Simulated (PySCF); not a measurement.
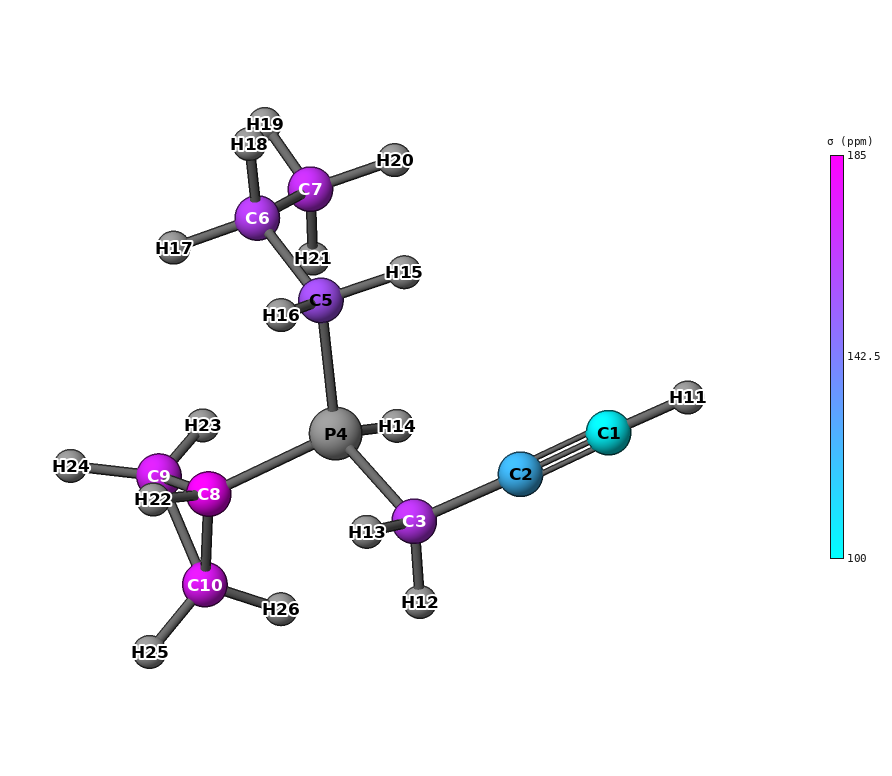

Atoms are coloured by their isotropic NMR shieldings (C only, the others grey). The species has charge +1 and is a spin singlet. Computed geometry: PBE0-D3(BJ)/def2-SVP optimisation. No frequency run is at hand to confirm it as a minimum. Level of theory: GIAO KT2/pcSseg-1 NMR shielding, non-relativistic, gas phase (PySCF 2.14.0).

Q: Which C atom is the most shielded (lowest chemical shift)?

A: C8 (182.7 ppm).

Q: Which C atom is the least shielded (highest chemical shift)?

A: C1 (102.6 ppm).

Q: How wide is the range of C shifts?

A: 80.1 ppm.

Give the isotropic NMR shieldings of the C atoms atom by atom.

```
atom  σ (ppm)
  C1    102.6
  C2    122.0
  C3    166.0
  C5    156.9
  C6    163.3
  C7    168.2
  C8    182.7
  C9    173.4
 C10    176.7
```

Run time: the KT2/pcSseg-1 NMR shielding run behind this (26 atoms in its input) needed 96 s (wall time) on one thread of Arm Neoverse V1, with a peak memory of 1 GiB. The host was shared with other jobs.
